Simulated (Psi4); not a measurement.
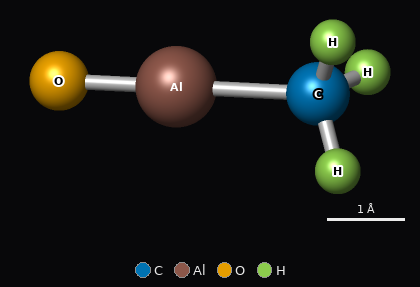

*The input geometry (ball-and-stick view, seen at a tilt). Sticks mark near contacts.*

Bond lengths as drawn: Al–C 1.93 Å, Al–O 1.60 Å and C–H 1.09 Å.

**Run report: CH3AlO, geometry relaxation (part 1 of 4)**

CH3AlO, SMILES [CH3][Al]=[O], computed with wB97X-D/def2-SVP, RKS (Psi4 1.11).

The geometry comes from this level: PBE0-D4/def2-TZVP.

**The program's output**
```
Psi4 1.11 release

gradient() will perform analytic gradient computation.

   => Loading Basis Set <=

    Name: DEF2-SVP
    Role: ORBITAL
    Keyword: BASIS

   => WB97X-D: Empirical Dispersion <=

    Chai and Head-Gordon Dispersion Correction

        s6 =       1.000000

         ---------------------------------------------------------
                                   SCF
                              RKS Reference
                        1 Threads,   1525 MiB Core
         ---------------------------------------------------------

  ==> Geometry <==

    Molecular point group: c1
    Full point group: C1

    Geometry (in Angstrom), charge = 0, multiplicity = 1:

       Center              X                  Y                   Z               Mass
    ------------   -----------------  -----------------  -----------------  -----------------
         C           -1.062783685352     1.283501906255    -0.812463779301    12.000000000000
         AL           0.046416314648    -0.056098093745     0.035436220699    26.981538530000
         O            0.961416314648    -1.160998093745     0.735036220699    15.994914619570
         H           -0.585083685352     2.264401906255    -0.760963779301     1.007825032230
         H           -2.033883685352     1.346201906255    -0.316263779301     1.007825032230
         H           -1.227683685352     1.034701906255    -1.863163779301     1.007825032230

  Running in c1 symmetry.

  Rotational constants: A =      5.32716  B =      0.16349  C =      0.16349 [cm^-1]
  Rotational constants: A = 159704.10692  B =   4901.19186  C =   4901.18982 [MHz]
  Nuclear repulsion =   83.909553177892164

  Charge       = 0
  Multiplicity = 1
  Electrons    = 30
  Nalpha       = 15
  Nbeta        = 15

  ==> Algorithm <==

  SCF Algorithm Type is DF.
  DIIS enabled.
  MOM disabled.
  Fractional occupation disabled.
  Guess Type is SAD.
  Energy threshold   = 1.00e-08
  Density threshold  = 1.00e-08
  Integral threshold = 1.00e-12

  ==> Primary Basis <==

  Basis Set: DEF2-SVP
    Blend: DEF2-SVP
    Number of shells: 29
    Number of basis functions: 61
    Number of Cartesian functions: 64
    Spherical Harmonics?: true
    Max angular momentum: 2

  ==> DFT Potential <==

   => LibXC <=

    Version 7.1.2

   => Composite Functional: WB97X-D <=

    wB97X-D Hyb-GGA Exchange-Correlation Functional

    Deriv               =              1
    GGA                 =           TRUE
    Meta                =          FALSE

    Exchange Hybrid     =           TRUE
    MP2 Hybrid          =          FALSE

   => Exchange-Correlation Functionals <=

    1.0000   wB97X-D range-separated functional

   => Exact (HF) Exchange <=

    0.7780            HF,LR [omega = 0.2000]
    0.2220               HF

   => LibXC Density Thresholds  <==

    XC_HYB_GGA_XC_WB97X_D:  1.00E-14

   => Molecular Quadrature <=

    Radial Scheme          =       TREUTLER
    Pruning Scheme         =           NONE
    Nuclear Scheme         =       TREUTLER

    Blocking Scheme        =         OCTREE
    BS radius alpha        =              1
    Pruning alpha          =              1
    Radial Points          =             75
    Spherical Points       =            302
    Total Points           =         130728
    Total Blocks           =           1051
    Max Points             =            256
    Max Functions          =             60
    Weights Tolerance      =       1.00E-15

   => Loading Basis Set <=

    Name: (DEF2-SVP AUX)
    Role: JKFIT
    Keyword: DF_BASIS_SCF

  ==> Integral Setup <==

  DFHelper Memory: AOs need 0.029 GiB; user supplied 0.932 GiB.
  SCF_SUBTYPE=INCORE selected. In-core MEM_DF algorithm will be used.
  Using in-core AOs.

  ==> MemDFJK: Density-Fitted J/K Matrices <==

    J tasked:                   Yes
    K tasked:                   Yes
    wK tasked:                  Yes
    Omega:                2.000E-01
    Memory [MiB]:               954
    Algorithm:                 Core
    Schwarz Cutoff:           1E-12
    Mask sparsity (%):       1.3975
    Fitting Condition:        1E-10

   => Auxiliary Basis Set <=

  Basis Set: (DEF2-SVP AUX)
    Blend: DEF2-UNIVERSAL-JKFIT
    Number of shells: 106
    Number of basis functions: 334
    Number of Cartesian functions: 397
    Spherical Harmonics?: true
    Max angular momentum: 4

  Cached 100.0% of DFT collocation blocks in 0.185 [GiB].

  Minimum eigenvalue in the overlap matrix is 1.3599880866E-02.
  Reciprocal condition number of the overlap matrix is 2.5881196002E-03.
    Using symmetric orthogonalization.

  ==> Pre-Iterations <==

  SCF Guess: Superposition of Atomic Densities via on-the-fly atomic UHF (no occupation information).

   -------------------------
    Irrep   Nso     Nmo
   -------------------------
     A         61      61
   -------------------------
    Total      61      61
   -------------------------

  ==> Iterations <==

                           Total Energy        Delta E     RMS |[F,P]|

   @DF-RKS iter SAD:  -356.34548331558676   -3.56345e+02   0.00000e+00
   @DF-RKS iter   1:  -356.89010951247116   -5.44626e-01   1.60215e-02 DIIS/ADIIS
   @DF-RKS iter   2:  -355.07595919091864    1.81415e+00   3.37304e-02 DIIS/ADIIS
   @DF-RKS iter   3:  -357.30288449975717   -2.22693e+00   4.19879e-03 DIIS/ADIIS
   @DF-RKS iter   4:  -357.33641231376436   -3.35278e-02   1.74602e-03 DIIS/ADIIS
   @DF-RKS iter   5:  -357.34146863211271   -5.05632e-03   3.44546e-04 DIIS/ADIIS
   @DF-RKS iter   6:  -357.34163590597365   -1.67274e-04   7.49320e-05 DIIS
   @DF-RKS iter   7:  -357.34164535457722   -9.44860e-06   1.46604e-05 DIIS
   @DF-RKS iter   8:  -357.34164593223875   -5.77662e-07   2.54279e-06 DIIS
   @DF-RKS iter   9:  -357.34164595193960   -1.97008e-08   5.94817e-07 DIIS
   @DF-RKS iter  10:  -357.34164595288075   -9.41156e-10   1.02456e-07 DIIS
   @DF-RKS iter  11:  -357.34164595293822   -5.74687e-11   5.18574e-08 DIIS
   @DF-RKS iter  12:  -357.34164595294806   -9.83391e-12   5.13318e-09 DIIS
  Energy and wave function converged.

  ==> Post-Iterations <==

   Electrons on quadrature grid:
      Ntotal   =   30.0000065778 ; deviation = 6.578e-06

    Orbital Energies [Eh]
    ---------------------

    Doubly Occupied:

       1A    -56.166475     2A    -19.172117     3A    -10.321821
       4A     -4.247624     5A     -2.791400     6A     -2.791400
       7A     -2.783007     8A     -0.921014     9A     -0.813217
      10A     -0.522444    11A     -0.522417    12A     -0.462585
      13A     -0.361487    14A     -0.331085    15A     -0.331085

    Virtual:

      16A      0.012598    17A      0.059769    18A      0.059770
      19A      0.148625    20A      0.183197    21A      0.183212
      22A      0.240505    23A      0.286256    24A      0.400914
      25A      0.400915    26A      0.487197    27A      0.488764
      28A      0.488788    29A      0.519270    30A      0.519286
      31A      0.687823    32A      0.697027    33A      0.697058
      34A      0.741601    35A      0.741627    36A      0.752745
      37A      0.903089    38A      1.076405    39A      1.182057
      40A      1.182058    41A      1.276422    42A      1.295892
      43A      1.295922    44A      1.467094    45A      1.585522
      46A      1.803263    47A      1.803320    48A      1.915076
      49A      2.014657    50A      2.014751    51A      2.302233
      52A      2.481970    53A      2.481977    54A      2.753929
      55A      2.810210    56A      2.810222    57A      2.944341
      58A      2.944343    59A      2.969478    60A      2.969505
      61A      3.394796

    Final Occupation by Irrep:
              A
    DOCC [    15 ]
    NA   [    15 ]
    NB   [    15 ]

  @DF-RKS Final Energy:  -357.34164595294806

   => Energetics <=

    Nuclear Repulsion Energy =             83.9095531778921639
    One-Electron Energy =                -661.0318724659381360
    Two-Electron Energy =                 243.7510098401889138
    DFT Exchange-Correlation Energy =     -23.9693858152816972
    Empirical Dispersion Energy =          -0.0009506898092037
    VV10 Nonlocal Energy =                  0.0000000000000000
    Total Energy =                       -357.3416459529480562

Computation Completed

Properties will be evaluated at   0.000000,   0.000000,   0.000000 [a0]

Properties computed using the SCF density matrix

 Multipole Moments:

 ------------------------------------------------------------------------------------
     Multipole            Electronic (a.u.)      Nuclear  (a.u.)        Total (a.u.)
 ------------------------------------------------------------------------------------

 L = 1.  Multiply by 2.5417464519 to convert [e a0] to [Debye]
 Dipole X            :          2.4298137           -3.6445458           -1.2147321
 Dipole Y            :         -2.9345323            4.4012802            1.4667479
 Dipole Z            :          1.8570670           -2.7858595           -0.9287925
 Magnitude           :                                                    2.1188626

 ------------------------------------------------------------------------------------

	total time  =          5 seconds =       0.08 minutes

         ------------------------------------------------------------
                                   SCF GRAD
         ------------------------------------------------------------

  ==> Geometry <==

    Molecular point group: c1
    Full point group: C1

    Geometry (in Angstrom), charge = 0, multiplicity = 1:

       Center              X                  Y                   Z               Mass
    ------------   -----------------  -----------------  -----------------  -----------------
         C           -1.062783685352     1.283501906255    -0.812463779301    12.000000000000
         AL           0.046416314648    -0.056098093745     0.035436220699    26.981538530000
         O            0.961416314648    -1.160998093745     0.735036220699    15.994914619570
         H           -0.585083685352     2.264401906255    -0.760963779301     1.007825032230
         H           -2.033883685352     1.346201906255    -0.316263779301     1.007825032230
         H           -1.227683685352     1.034701906255    -1.863163779301     1.007825032230

  Nuclear repulsion =   83.909553177892164

  ==> Basis Set <==

  Basis Set: DEF2-SVP
    Blend: DEF2-SVP
    Number of shells: 29
    Number of basis functions: 61
    Number of Cartesian functions: 64
    Spherical Harmonics?: true
    Max angular momentum: 2

  ==> DFJKGrad: Density-Fitted SCF Gradients <==

    Gradient:                    1
    J tasked:                  Yes
    K tasked:                  Yes
    wK tasked:                 Yes
    Omega:               2.000E-01
    Integrals threads:           1
    Memory [MiB]:             1144
    Schwarz Cutoff:          1E-12
    Fitting Condition:       1E-10

   => Auxiliary Basis Set <=

  Basis Set: (DEF2-SVP AUX)
    Blend: DEF2-UNIVERSAL-JKFIT
    Number of shells: 106
    Number of basis functions: 334
    Number of Cartesian functions: 397
    Spherical Harmonics?: true
    Max angular momentum: 4

   => Molecular Quadrature <=

    Radial Scheme          =       TREUTLER
    Pruning Scheme         =           NONE
    Nuclear Scheme         =       TREUTLER

    Blocking Scheme        =         OCTREE
    BS radius alpha        =              1
    Pruning alpha          =              1
    Radial Points          =             75
    Spherical Points       =            302
    Total Points           =         130728
    Total Blocks           =           1051
    Max Points             =            256
    Max Functions          =             60
    Weights Tolerance      =       1.00E-15

  -Total Gradient:
     Atom            X                  Y                   Z
    ------   -----------------  -----------------  -----------------
       1       -0.003601789306     0.004429635781    -0.002770661056
       2        0.001591502947    -0.001925607216     0.001212908870
       3       -0.000785860550     0.000950673307    -0.000599116809
       4       -0.002328326987    -0.005177596368    -0.000144735700
       5        0.005080690293    -0.000542312235    -0.002343323699
       6        0.000996044060     0.001068690583     0.005437521446

	total time  =          1 seconds =       0.02 minutes

    			-----------------------------------------

    			 OPTKING 3.0: for geometry optimizations

    			        with contributions from

    			-----------------------------------------

	                            ===> Fragment 1 <==

	 Z (Atomic Numbers)          Masses                          Geom
	       6.000000            12.000000         -2.00837010  2.42546708 -1.53533403
	      13.000000            26.981539          0.08771412 -0.10601003  0.06696475
	       8.000000            15.994915          1.81681353 -2.19396843  1.38901715
	       1.000000             1.007825         -1.10564793  4.27909944 -1.43801313
	       1.000000             1.007825         -3.84348314  2.54395291 -0.59765193
	       1.000000             1.007825         -2.31998593  1.95530322 -3.52086927

	 - Coordinate -           - BOHR/RAD -       - ANG/DEG -
	 R(1,2)           =         3.656406           1.934887
	 R(1,4)           =         2.064057           1.092252
	 R(1,5)           =         2.064201           1.092328
	 R(1,6)           =         2.064100           1.092275
	 R(2,3)           =         3.016153           1.596079
	 L(1,2,3)         =         3.141457         179.992230
	 l(1,2,3)         =         3.141593         180.000000
	 B(2,1,4)         =         1.928770         110.510399
	 B(2,1,5)         =         1.928707         110.506793
	 B(2,1,6)         =         1.928773         110.510567
	 B(4,1,5)         =         1.892147         108.412026
	 B(4,1,6)         =         1.892246         108.417717
	 B(5,1,6)         =         1.892127         108.410869

	        --- Internal Coordinate Step in ANG or DEG, aJ/ANG or AJ/DEG ---
	-------------------------------------------------------------------------------
	           Coordinate      Previous         Force          Change          New
	           ----------      --------        ------          ------        ------
	               R(1,2)       1.93489       -0.00685       -0.00246       1.93242
	               R(1,4)       1.09225        0.04587        0.00852       1.10077
	               R(1,5)       1.09233        0.04552        0.00846       1.10079
	               R(1,6)       1.09227        0.04545        0.00844       1.10072
	               R(2,3)       1.59608        0.01366        0.00169       1.59777
	             L(1,2,3)     179.99223        0.00000        0.00047     179.99270
	             l(1,2,3)     180.00000       -0.00000       -0.01187     179.98813
	             B(2,1,4)     110.51040       -0.00001       -0.02857     110.48183
	             B(2,1,5)     110.50679        0.00001        0.02418     110.53097
	             B(2,1,6)     110.51057       -0.00000       -0.00271     110.50785
	             B(4,1,5)     108.41203        0.00000        0.00742     108.41944
	             B(4,1,6)     108.41772        0.00000        0.00575     108.42347
	             B(5,1,6)     108.41087       -0.00000       -0.00579     108.40508
	-------------------------------------------------------------------------------

	                                 ==> Convergence Check <==

	Measures of convergence in internal coordinates in au.

	Criteria marked as inactive (o), active & met (*), and active & unmet ( ).

	----------------------------------------------------------------------------------------------~
	   Step    Total Energy     Delta E     Max Force     RMS Force      Max Disp      RMS Disp   ~
	----------------------------------------------------------------------------------------------~
	  Convergence Criteria     1.00e-06 *    3.00e-04 *             o    1.20e-03 *             o~
	----------------------------------------------------------------------------------------------~
	     1    -357.34164595   -3.57e+02      5.57e-03      2.71e-03 o    1.61e-02      7.85e-03 o  ~
	----------------------------------------------------------------------------------------------

Next Geometry in Ang
	Fragment 1 (Ang)

	    C  -1.0617723251   1.2820370611  -0.8115291794
	   Al   0.0460667989  -0.0558137908   0.0352896930
	    O   0.9623438275  -1.1617215996   0.7354766600
	    H  -0.5798977236   2.2703614993  -0.7594781125
	    H  -2.0405166187   1.3455310056  -0.3117711604
	    H  -1.2278260710   1.0313172619  -1.8703705764

    Structure for next step:
    Molecular point group: c1
    Full point group: C1

    Geometry (in Angstrom), charge = 0, multiplicity = 1:

    C           -1.062047145203     1.282374314610    -0.811754495538
    AL           0.045791978845    -0.055476537322     0.035064376854
    O            0.962069007377    -1.161384346126     0.735251343836
    H           -0.580172543629     2.270698752867    -0.759703428649
    H           -2.040791438821     1.345868259146    -0.311996476573
    H           -1.228100891119     1.031654515458    -1.870595892561

gradient() will perform analytic gradient computation.

  ==> Geometry <==

    Molecular point group: c1
    Full point group: C1

    Geometry (in Angstrom), charge = 0, multiplicity = 1:

       Center              X                  Y                   Z               Mass
    ------------   -----------------  -----------------  -----------------  -----------------
         C           -1.062047145203     1.282374314610    -0.811754495538    12.000000000000
         AL           0.045791978845    -0.055476537322     0.035064376854    26.981538530000
         O            0.962069007377    -1.161384346126     0.735251343836    15.994914619570
         H           -0.580172543629     2.270698752867    -0.759703428649     1.007825032230
         H           -2.040791438821     1.345868259146    -0.311996476573     1.007825032230
         H           -1.228100891119     1.031654515458    -1.870595892561     1.007825032230

  Running in c1 symmetry.

  Rotational constants: A =      5.24529  B =      0.16347  C =      0.16347 [cm^-1]
  Rotational constants: A = 157249.96250  B =   4900.63988  C =   4900.61704 [MHz]
  Nuclear repulsion =   83.813027621116476

  Charge       = 0
  Multiplicity = 1
  Electrons    = 30
  Nalpha       = 15
  Nbeta        = 15

  ==> Algorithm <==
```

Run time: the Psi4 run behind this (6 atoms in its input) took 23 s (wall time) on one thread of Intel Xeon Platinum 8259CL (Skylake/Cascade Lake). Command: `psi4 -n 1 ch3alo.in ch3alo.out`. The host was shared, so the time is rough.
